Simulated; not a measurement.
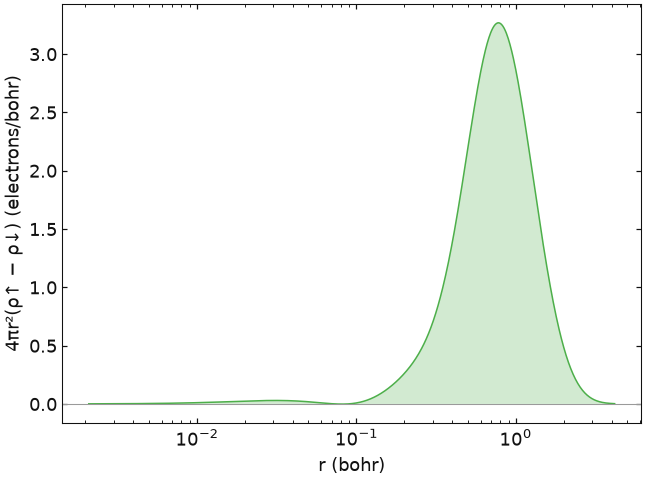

The Cr³⁺ ion in the configuration [Ne] 3s1.75 3p6 3d3.25 (3s: 1 up, 0.75 down, 3d: 3.25 up, 0 down). The calculation used the in-house radial solver at this level: scalar-relativistic Kohn-Sham, AM05, spin-polarised, spherical densities, point nucleus.

The plot shows the radial spin density.

> Read the plot.

The curve integrates to 3.5 unpaired electrons, held by 3s (+0.25) and 3d (+3.25). Its largest value, 3.27 electrons/bohr, lies near r = 0.77 bohr. Regions of the opposite sign are negligible.

Cost: the run behind this took 0.19 s (wall time) on one thread (processor not recorded).
